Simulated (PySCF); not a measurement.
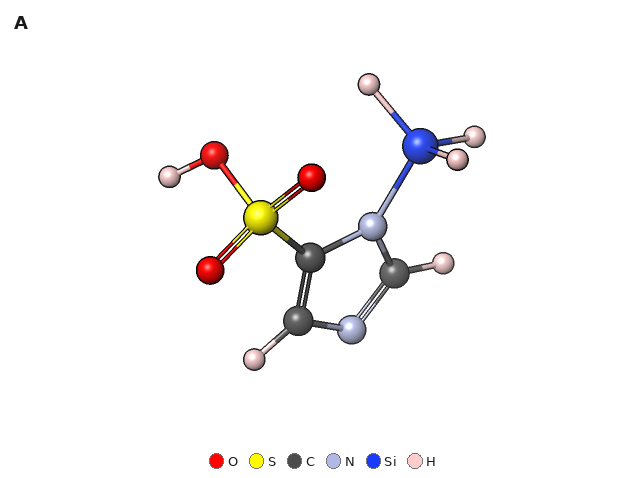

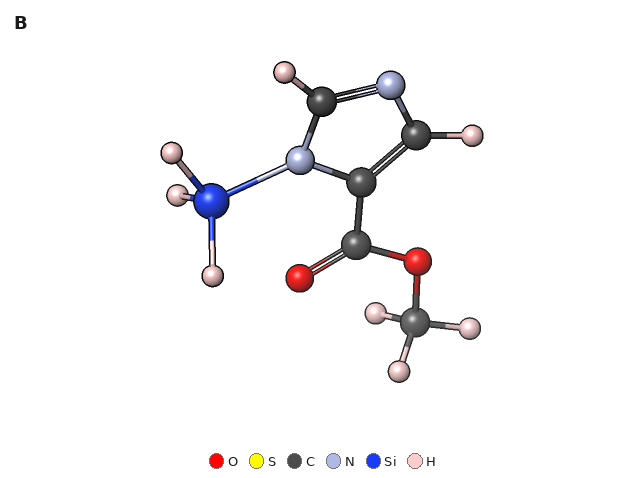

Two related species, optimised with PBE0-D3(BJ)/def2-SVP; properties computed with PySCF 2.14.0. Both: charge 0, singlet.

What are A and B?

A is C3H6N2O3SSi (O=S(=O)(O)c1cncn1[SiH3]), B is C5H8N2O2Si (COC(=O)c1cncn1[SiH3]).

Compare them. With CAM-B3LYP/def2-SVPD: dipole moment (D), HOMO–LUMO gap (eV), HOMO energy (Kohn–Sham orbital) (eV), lowest vertical singlet excitation (eV), mean static polarisability (bohr³). With KT3/pcSseg-1: shielding of Si (ppm). With PBE0/pcSseg-1: Hirshfeld charge of Si (e), IAO charge of Si (e). With PBE0-D3(BJ)/def2-SVP: mean Si–H length (Å), mean Si–N length (Å).

```tsv
quantity	A	B
dipole moment (D)	3.17	2.28
HOMO–LUMO gap (eV)	8.94	8.23
HOMO energy (Kohn–Sham orbital) (eV)	−9.05	−8.45
lowest vertical singlet excitation (eV)	6.00	5.40
mean static polarisability (bohr³)	101.2	105.6
shielding of Si (ppm)	413.3	420.5
Hirshfeld charge of Si (e)	0.37	0.36
IAO charge of Si (e)	0.72	0.73
mean Si–H length (Å)	1.484	1.487
mean Si–N length (Å)	1.810	1.803
```

Each is one conformer, and no frequency run is at hand to confirm it as a minimum.

Time and hardware: 8 timed runs behind this (inputs of 16 to 18 atoms) needed 35 s to 8.3 min of wall time each (median 96 s), on one thread of Arm Neoverse V1 or Arm Neoverse V2. The hosts were shared, so the times are rough.
